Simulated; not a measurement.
# I(V) of Al(100) + 3 layers Pt(100) / 5.0 Å vacuum / Al(100)

Aim: the current through Al(100) + 3 layers Pt(100) / 5.0 Å vacuum / Al(100) against voltage, with the density solved under bias.

Main program and level: unnamed code; plane-wave DFT, PBE, PAW files; density and current solved under bias between two reservoirs (Landauer), atoms on ideal sites.

### 1. The structure

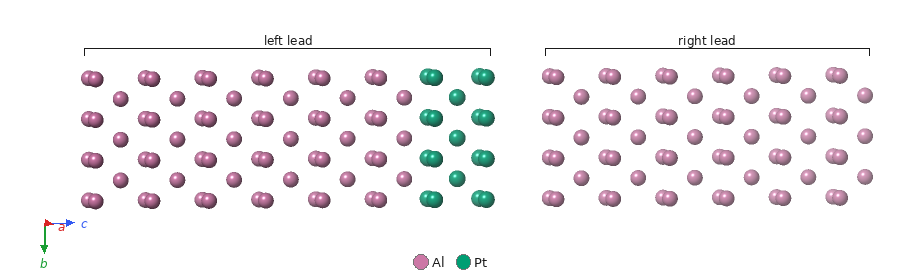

Start, viewed from the side, with the c axis across the page; aluminium pink, platinum teal. 1×3×1 cells are drawn. Some periodic images of atoms are drawn too.

The cell holds 27 atoms: 24 Al and 3 Pt. Its edges and angles: a = 2.862 Å, b = 2.862 Å, c = 69.141 Å, α = 90.0°, β = 90.0°, γ = 90.0°. It derives from Al and Pt. Regions: left lead, 15 atoms (12 Al and 3 Pt); right lead, 12 atoms (12 Al). Vacuum lies along c.

### 2. The bias sweep

The density is solved on a 7×7 mesh with one point along the slab's normal, since vacuum closes the cell; the transmission takes a finer 14×14 mesh, because tunnelling weighs small parts of the zone. The current is taken at 300 K, and the energy step of 0.036 eV resolves that Fermi function; the density is filled with the wider smearing of 0.1 eV, which the coarser mesh needs. The outer part of each lead acts as a reservoir. Both signs of the bias are run because the two electrodes differ.

The input, input.yaml:

```yaml
crystal:
  lattice:
    - [2.862347037, 0.0, 0.0]
    - [0.0, 2.862347037, 0.0]
    - [0.0, 0.0, 69.1410813693]
  atoms:
    - { symbol: Al, position: [0.0, 0.0, 0.1012422696] }
    - { symbol: Al, position: [0.5, 0.5, 0.1305155317] }
    - { symbol: Al, position: [0.0, 0.0, 0.1597887939] }
    - { symbol: Al, position: [0.5, 0.5, 0.189062056] }
    - { symbol: Al, position: [0.0, 0.0, 0.2183353182] }
    - { symbol: Al, position: [0.5, 0.5, 0.2476085803] }
    - { symbol: Al, position: [0.0, 0.0, 0.2768818425] }
    - { symbol: Al, position: [0.5, 0.5, 0.3061551046] }
    - { symbol: Al, position: [0.0, 0.0, 0.3354283668] }
    - { symbol: Al, position: [0.5, 0.5, 0.3647016289] }
    - { symbol: Al, position: [0.0, 0.0, 0.3939748911] }
    - { symbol: Al, position: [0.5, 0.5, 0.4232481532] }
    - { symbol: Pt, position: [0.0, 0.0, 0.4511950154] }
    - { symbol: Pt, position: [0.5, 0.5, 0.4778154777] }
    - { symbol: Pt, position: [0.0, 0.0, 0.5044359399] }
    - { symbol: Al, position: [0.0, 0.0, 0.5767518468] }
    - { symbol: Al, position: [0.5, 0.5, 0.6060251089] }
    - { symbol: Al, position: [0.0, 0.0, 0.6352983711] }
    - { symbol: Al, position: [0.5, 0.5, 0.6645716332] }
    - { symbol: Al, position: [0.0, 0.0, 0.6938448954] }
    - { symbol: Al, position: [0.5, 0.5, 0.7231181575] }
    - { symbol: Al, position: [0.0, 0.0, 0.7523914197] }
    - { symbol: Al, position: [0.5, 0.5, 0.7816646818] }
    - { symbol: Al, position: [0.0, 0.0, 0.810937944] }
    - { symbol: Al, position: [0.5, 0.5, 0.8402112061] }
    - { symbol: Al, position: [0.0, 0.0, 0.8694844683] }
    - { symbol: Al, position: [0.5, 0.5, 0.8987577304] }
kpoints:
  mp_grid: { grid: [7, 7, 1] }
hamiltonian:
  xc: pbe
scf:
  occupations: { method: fermi_dirac, width: 0.1 }
  max_iter: 80
output:
  current_voltage:
    leads: [[5, 7], [20, 22]]
    bias: [0.5, -0.5, 1.0, -1.0]
    kmesh: [14, 14]
    de: 0.036
    electrode_ends: [14, 15]
  write_potential: true
  write_density: true
  volumetric_format: npy
  elf: true
```

On the command line:

```
dft run input.yaml --threads 4 --pin off --max-ram 15360MiB --backend cpu --events-out ev --progress --plain --runs-dir out
```

Numbers of over 12 decimals in the logs are rounded to 6 here.

Output:

```text
Engine: dft, x86_64-unknown-linux-gnu
Pseudopotentials: kind: paw
Pseudopotential: Al, paw, valence charge 3, recommended cutoff 420 eV (normal), Al.paw
Pseudopotential: Pt, paw, valence charge 18, recommended cutoff 420 eV (normal), Pt.paw
Functional definition: PBE
  parameter kappa = 0.804
  parameter beta = 0.066725
  exchange = pbe_x(kappa = kappa, mu = beta*pi^2/3)
  correlation = pbe_c(beta = beta)
Crystal: 27 atoms, lattice volume = 566.475 Å³
Basis set: ecut = 420 eV, 11067 PW (Γ)
Bands: 90, of which v1, the nominal top of the filled ones, is band 63 counted from 1 (62 counted from 0)
Symmetry: 8 space group operations
Space group: P4mm (ITA 99), of the structure as read, at distance tolerance 8.3e-5 Å
k-points: 10 of 49
Non-local potential: Al, projectors of the file, l = 0: 2, l = 1: 2, l = 2: 1
Non-local potential: Pt, projectors of the file, l = 0: 3, l = 1: 2, l = 2: 2, l = 3: 1
PAW form: soft (Blöchl's): semilocal exchange-correlation on the pseudo side does not see the compensation charge
PAW one-centre angular grid: Al, 110 points (default); XC on 64 Gauss nodes
PAW one-centre angular grid: Pt, 590 points (default); XC on 64 Gauss nodes
Initial density: superposition of atomic densities (neutral atoms: chi_scale 0, normalization atom), corrected by the library's trained network
Initial wavefunctions: pseudopotential atomic-orbital guess
Functional: x = pbe(κ = 0.804, μ = 0.219515), c = pbe(β = 0.066725)
SCF iter   1: F=—  HF=-50468.542259 eV  |F-HF|=—  |Δ(HF+E_count)|=         —  Δρ=1.17e-2  dr2=1.38e2  ethr=1.77e-3  ⟨swp⟩=14.0  Hψ=5635  notcnv=0  defer=25
preconditioner: auto → LDOS  [metal: Δε(μ)=0.068 eV  Ē_g=6.530 eV  σ=0.100 eV  W_gap=0.17  n_scr=46 (ndim 8)  ℏωp=15.8 eV  f_vac=0.159  D(μ)=10.59/eV (n_scr^D=40)  β→1.0]
SCF iter   2: F=—  HF=-50468.059257 eV  |F-HF|=—  |Δ(HF+E_count)|=   4.83e-1  Δρ=5.78e-3  dr2=5.75e0  ethr=1.77e-3  ⟨swp⟩=2.3  Hψ=1117  notcnv=0  defer=41
SCF iter   3: F=—  HF=-50468.029608 eV  |F-HF|=—  |Δ(HF+E_count)|=   2.96e-2  Δρ=1.07e-3  dr2=2.42e-1  ethr=1.77e-3  ⟨swp⟩=1.7  Hψ=846  notcnv=0  defer=41
SCF iter   4: F=—  HF=-50468.028632 eV  |F-HF|=—  |Δ(HF+E_count)|=   9.75e-4  Δρ=3.10e-4  dr2=2.77e-3  ethr=1.92e-4  ⟨swp⟩=1.1  Hψ=823  notcnv=0  defer=51
SCF iter   5: F=—  HF=-50468.028731 eV  |F-HF|=—  |Δ(HF+E_count)|=   9.89e-5  Δρ=1.27e-4  dr2=1.10e-3  ethr=2.20e-6  ⟨swp⟩=2.2  Hψ=1199  notcnv=0  defer=51
SCF iter   6: F=—  HF=-50468.028705 eV  |F-HF|=—  |Δ(HF+E_count)|=   2.65e-5  Δρ=6.48e-5  dr2=8.96e-5  ethr=8.71e-7  ⟨swp⟩=1.4  Hψ=898  notcnv=0  defer=51
SCF iter   7: F=—  HF=-50468.028577 eV  |F-HF|=—  |Δ(HF+E_count)|=   1.27e-4  Δρ=2.15e-5  dr2=9.08e-6  ethr=7.11e-8  ⟨swp⟩=2.0  Hψ=1209  notcnv=0  defer=41
SCF iter   8: F=—  HF=-50468.028577 eV  |F-HF|=—  |Δ(HF+E_count)|=   2.15e-7  Δρ=1.04e-5  dr2=2.00e-6  ethr=7.21e-9  ⟨swp⟩=2.2  Hψ=1340  notcnv=0  defer=41
SCF iter   9: F=—  HF=-50468.028577 eV  |F-HF|=—  |Δ(HF+E_count)|=   1.08e-7  Δρ=5.92e-6  dr2=1.06e-6  ethr=1.59e-9  ⟨swp⟩=2.0  Hψ=1216  notcnv=0  defer=41
SCF iter  10: F=—  HF=-50468.028577 eV  |F-HF|=—  |Δ(HF+E_count)|=   2.63e-8  Δρ=3.36e-6  dr2=2.77e-7  ethr=8.41e-10  ⟨swp⟩=1.3  Hψ=825  notcnv=0  defer=41
SCF iter  11: F=-50468.028577 eV  HF=-50468.028577 eV  |F-HF|=2.51e-8  |Δ(HF+E_count)|=   7.20e-9  Δρ=1.23e-6  dr2=2.74e-8  ethr=7.94e-11  ⟨swp⟩=22.4  Hψ=3905  notcnv=0
SCF 1 converged in 11 iterations: F = -50468.028577 eV  dr2 = 2.74e-8
[...]
bias +0 V, iteration  1: dr2 1.85e-1 eV, mean Fermi level 6.4883 eV
bias +0 V, iteration  2: dr2 4.99e-4 eV, mean Fermi level 6.4837 eV
bias +0 V, iteration  3: dr2 1.29e-4 eV, mean Fermi level 6.4836 eV
bias +0 V, iteration  4: dr2 3.33e-5 eV, mean Fermi level 6.4834 eV
bias +0 V, iteration  5: dr2 5.61e-6 eV, mean Fermi level 6.4833 eV
bias +0 V, iteration  6: dr2 9.05e-8 eV, mean Fermi level 6.4832 eV
bias +0.5 V, iteration  1: dr2 1.21e2 eV, mean Fermi level 6.3936 eV
bias +0.5 V, iteration  2: dr2 1.65e1 eV, mean Fermi level 6.4368 eV
bias +0.5 V, iteration  3: dr2 5.57e-2 eV, mean Fermi level 6.4632 eV
bias +0.5 V, iteration  4: dr2 1.54e-3 eV, mean Fermi level 6.4649 eV
bias +0.5 V, iteration  5: dr2 1.79e-4 eV, mean Fermi level 6.4647 eV
bias +0.5 V, iteration  6: dr2 4.89e-5 eV, mean Fermi level 6.4644 eV
bias +0.5 V, iteration  7: dr2 3.03e-6 eV, mean Fermi level 6.4646 eV
bias +0.5 V, iteration  8: dr2 2.94e-7 eV, mean Fermi level 6.4646 eV
[...]
bias -1 V, iteration  3: dr2 3.70e-3 eV, mean Fermi level 6.5255 eV
bias -1 V, iteration  4: dr2 1.14e-4 eV, mean Fermi level 6.5254 eV
bias -1 V, iteration  5: dr2 4.99e-6 eV, mean Fermi level 6.5258 eV
bias -1 V, iteration  6: dr2 5.21e-7 eV, mean Fermi level 6.5260 eV
bias -1 V, iteration  7: dr2 7.15e-8 eV, mean Fermi level 6.5260 eV
transmission: 152 of 1512 steps passed
transmission: 304 of 1512 steps passed
[...]
transmission: 1512 of 1512 steps passed
WARN: The output density's exchange-correlation potential varies sharply where the density is thin. Do not read a vacuum level from v_tot or v_xc, or from such a field of the output density. On a cell that repeats whose density bears no net charge and no dipole along the vacuum's axis use v_es (v_loc + v_h of the components); under efield.dipole_correction with no amplitude use v_es + v_field, which holds any externa [...]
SCF converged after 11 iterations
Free energy (F): -50468.028577 eV
Harris-Foulkes:  -50468.028577 eV  (|F-HF|=2.51e-8)
Internal energy: -50467.594026 eV  (E = F + TS)
E sigma→0 (E₀):  -50467.811301 eV
Entropy (-TS):   -0.434551 eV (-16.094 meV/atom)
Fermi energy:    6.488973 eV
--- Per-component energies (eV) ---
  E_band       = -1126.369212
  E_kinetic    = 2449.446749
  E_local      = -316443.952243  (includes V_loc(G=0)·N_el)
  E_nonlocal   = 848.265365
  E_hartree    = 157284.151573
  E_xc         = -1732.591832
  E_vxc        = -1594.920184  (∫ρ·V_xc dr)
  E_paw        = -39577.928894  (= ΣΔE_a)
  E_vpaw       = -953.470987  (= ΣTr[D̂ρ^β])
  E_aug_tail   = 0.000551  (compensation charges beyond the density's cutoff)
  E_ewald      = 146705.014705
  E_smearing   = -0.434551  (= −TS)
  E_closure    = 0.000000  (closes the sum)
  Σ components = -50468.028577   (vs F -50468.028577, Δ=0.00e0)
--- Band table (eV; the first three rows and the last of 10) ---
  k-point 0: bands = [... 59 lower, 7.9652, 8.6044, 8.8489, 9.8234, 9.9403, 10.6304, 10.8455, 11.5316, ... 23 higher]
  k-point 1: bands = [... 59 lower, 8.0887, 8.1328, 8.2837, 8.3190, 8.4301, 8.4890, 8.7855, 8.8818, ... 23 higher]
  k-point 2: bands = [... 59 lower, 5.5646, 5.6987, 5.7833, 6.1924, 6.2874, 6.3585, 6.5865, 6.8306, ... 23 higher]
  k-point 9: bands = [... 59 lower, 5.9985, 6.1365, 6.3168, 6.3426, 6.3469, 6.4954, 6.5033, 6.5179, ... 23 higher]
--- Current–voltage curve ---
  leads      : [5, 7] from 7.00 to 29.26 and [20, 22] from 39.88 to 62.14 Å, reservoirs outside 21.17 and 47.97
  electrodes : end at 34.88 and 39.88 Å
  density    : 142 bands, filled at a thermal energy of 1.000e-1 eV; current at 300 K
  bias (V)   current (A)   every other point   every other energy   edges, levels   drop (V)   electrons moved   misfit (meV)   iterations
        +0      0.0000e0            0.0000e0             0.0000e0        0.0000e0     +0.000            0.00e0           66.8   6
      +0.5     1.3639e-6           1.9158e-6            1.3584e-6       1.1828e-9     +0.484           8.61e-3           64.9   10
      -0.5    -1.3597e-6          -7.4208e-7           -1.3543e-6      1.2242e-10     -0.485          -9.46e-3           65.4   6
        +1     3.6816e-6           4.5014e-6            3.6518e-6      9.4246e-10     +0.954           1.54e-2           60.8   10
        -1    -1.7459e-6          -1.5788e-6           -1.7398e-6      1.6491e-10     -0.973          -1.88e-2           65.8   7
  At 0 V the conductance is 2.0279e-6 S, 2.4751e13 S/m².
```

Run time: 5.1 min. Hardware: 4 threads of Intel Xeon Platinum 8488C (Sapphire Rapids), shared host; peak memory 2.3 GiB; 18 min of CPU time.

In the SCF lines HF is the Harris–Foulkes energy and dr2 the Hartree energy of the density residual, in eV; the loop may stop once dr2 is under the threshold and the program's other checks hold. Hψ counts applications of the Hamiltonian.

This step gave:

```
free energy                               : -50468.0286 eV
energy at zero smearing                   : -50467.8113 eV
Fermi energy                              : 6.489 eV
conductance at 0 V                        : 2.48e13 S/m²
conductance at 0 V per cell               : 0.02617 G₀
current at 0.5 V                          : 1.36e-6 A
voltage drop at 0.5 V                     : 0.4836 V
current at -0.5 V                         : -1.36e-6 A
voltage drop at -0.5 V                    : -0.4852 V
current at 1 V                            : 3.68e-6 A
voltage drop at 1 V                       : 0.9539 V
current at -1 V                           : -1.75e-6 A
voltage drop at -1 V                      : -0.9733 V
cell area                                 : 8.193 Å²
I/V at the lowest positive bias, per cell : 0.03521 G₀
```

Cell area 8.193 Å². The current through one cell, I by bias:

```tsv
bias (V)	current through one cell, I (μA)
-1.000	-1.75
-0.500	-1.36
0.000	0
0.500	1.36
1.000	3.68
```

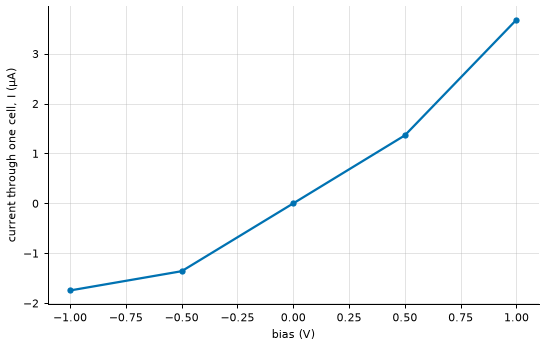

Current through one cell, I against bias.

Curves for up to five of the biases; the window between the two Fermi levels is ±V/2. Transmission per spin, zone mean against energy, zero at the mean Fermi level; read off at these points:

```tsv
energy (eV)	0 V	0.5 V	-0.5 V	1 V	-1 V
-0.60	-	-	-	0.0252	0.0130
-0.40	-	0.0854	0.0131	0.0245	0.0293
-0.20	0.0182	0.0418	0.0642	0.105	0.0208
-0.11	0.0305	0.0246	0.0278	0.0697	0.0177
0.00	0.0269	0.0402	0.0331	0.0743	0.0227
0.20	0.0348	0.0361	0.0235	0.0218	0.0278
0.25	0.0427	0.0457	0.0261	0.0226	0.0238
0.29	-	0.0586	0.0283	0.0212	0.0326
0.40	-	0.0396	0.0513	0.0360	0.0187
0.50	-	0.0354	0.0686	0.0588	0.0229
0.60	-	-	-	0.0449	0.0256
```

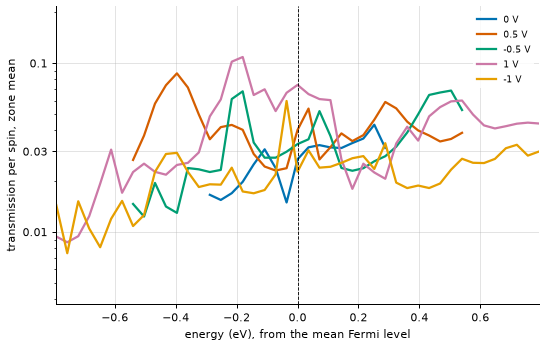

Transmission per spin, zone mean, plotted against energy.

Table of open channels of the leads at 0 V, zone mean by energy, zero at the Fermi level:

```tsv
energy (eV)	channels left	channels right
-0.288	1.62	1.62
-0.252	1.54	1.54
-0.216	1.56	1.56
-0.180	1.56	1.60
-0.144	1.60	1.60
-0.108	1.62	1.62
-0.072	1.66	1.66
-0.036	1.64	1.66
0.000	1.70	1.62
0.036	1.62	1.62
0.072	1.62	1.62
0.108	1.70	1.70
0.144	1.68	1.68
0.180	1.67	1.67
0.216	1.71	1.63
0.252	1.63	1.63
0.288	1.63	1.63
```

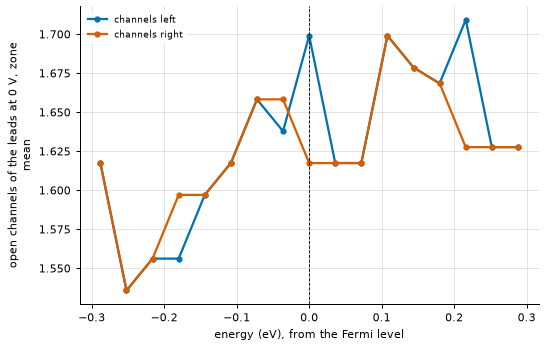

Open channels of the leads at 0 V, zone mean against energy.

Hartree potential energy less that at 0 V, planar mean against z:

```tsv
z (Å)	0.5 V (eV)	-0.5 V (eV)	1 V (eV)	-1 V (eV)
0	-0.0305	0.0113	-0.0621	0.0150
10	0.231	-0.226	0.463	-0.450
20	0.226	-0.217	0.451	-0.435
30	0.217	-0.222	0.416	-0.442
40	-0.260	0.264	-0.509	0.527
50	-0.255	0.267	-0.502	0.536
60	-0.262	0.271	-0.523	0.542
```

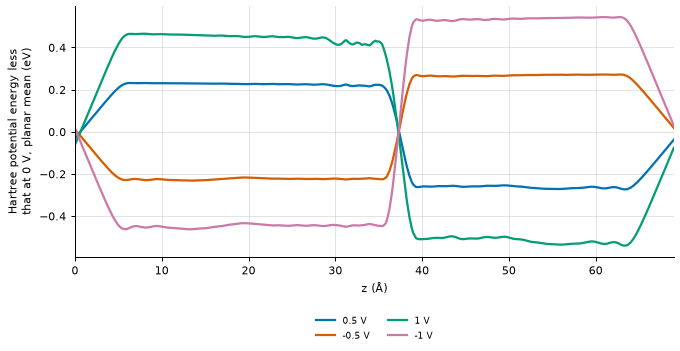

Hartree potential energy less that at 0 V, planar mean against z.

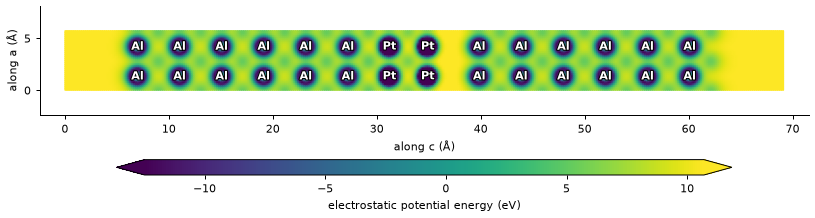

Electrostatic potential energy in the ca plane at fractional y = 0.000, with atoms of Al and Pt within 0.2 Å of it. With pseudopotentials it is smooth inside the atoms' cores, unlike the true potential. The map starts off the cell's origin, so that atoms lie inside it.

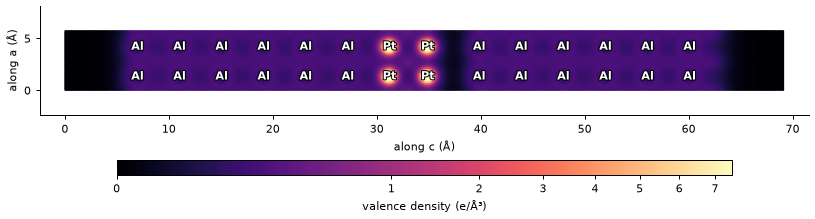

Valence density in the ca plane at fractional y = 0.000, with atoms of Al and Pt within 0.2 Å of it. It is the smooth field of the valence electrons, not physical close to the nuclei. The map starts off the cell's origin, so that atoms lie inside it. The colour scale is stretched toward low values.

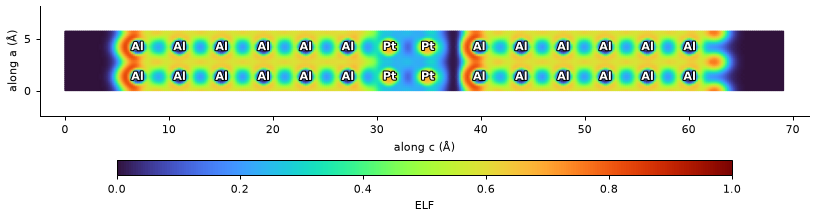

ELF in the ca plane at fractional y = 0.000, with atoms of Al and Pt within 0.2 Å of it. It is the smooth field of the valence electrons, not physical close to the nuclei. The map starts off the cell's origin, so that atoms lie inside it.

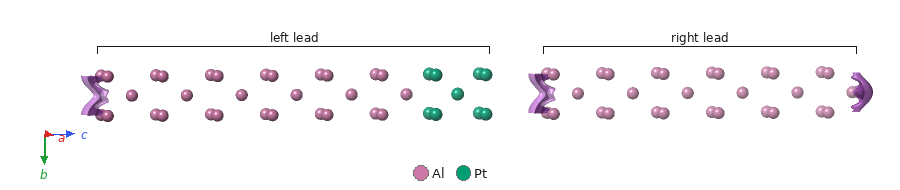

Surface of ELF = 0.75.

The biased cycles converged, and the potential of a lead differs from one period to the next by at most 67 meV, more than the few hundredths of an eV wanted.

By hand: at 1 V the transmission averages 0.0476 per spin between −V/2 and V/2, so I ≈ G0 T V = 7.748×10⁻⁵ S × 0.0476 × 1 V = 3.7e-6 A, against 3.7e-6 A from the program's sum.

### 3. Slope of the curve

This step: plane-wave DFT, PBE, PAW files; density and current solved under bias between two reservoirs (Landauer), differences of the sweep.

The dI/dV by differences by bias:

```tsv
bias (V)	dI/dV by differences (G0 a cell)
-0.750	0.00997
-0.250	0.0351
0.250	0.0352
0.750	0.0598
```

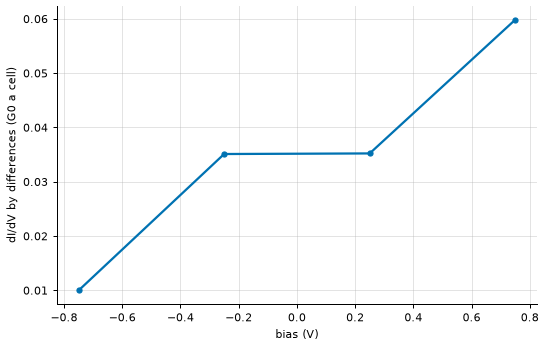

dI/dV by differences against bias.

Rectification, by row:

```tsv
|V| (V)	I(+V) / |I(-V)|
0.5	1.003
1	2.109
```

### 4. What came out

```
conductance at 0 V        : 2.5e13 S/m²
current density at -1 V   : -2.13e13 A/m²
current density at -0.5 V : -1.66e13 A/m²
current density at 0.5 V  : 1.66e13 A/m²
current density at 1 V    : 4.49e13 A/m²
voltage drop at 1 V       : 0.954 V
```

The junction passes 4.5e13 A/m² at 1 V and has a conductance of 2.5e13 S/m² at 0 V. With 0.026 G0 per surface cell the junction is in the tunnelling regime. 95.4 % of the bias falls between the cuts in the two leads at 1 V, the rest at the reservoirs. From 0.5 to 1 V in size, I/V changes by a factor of 1.3 on the positive branch (superlinear) and 0.64 on the negative one (sublinear). The conductance at 0 V is 0.74 times I/V at 0.5 V: the 0 V transmission averaged over ±0.25 eV is 0.027; the step from there to 0.035 is the change of the transmission under bias. The leads' potential fails to repeat by up to 67 meV, more than the few hundredths of an eV wanted. On every other k-point the current differs by up to 45 % (at -0.5 V), so the mesh isn't converged. Spin-orbit coupling is left out, which matters for Pt. Pt(100) is stretched by 3.2 % in plane to fit Al(100), at its own atomic volume.

[Logs are printed without paths, hosts, clocks, repeated set-up lines and the standing remarks that a program may print on its own settings, such as how far it seeks lower states.]

[Hosts, paths, dates, database ids (printed as entryN), source tags and the programs' standing remarks are cut or masked in the printed files.]
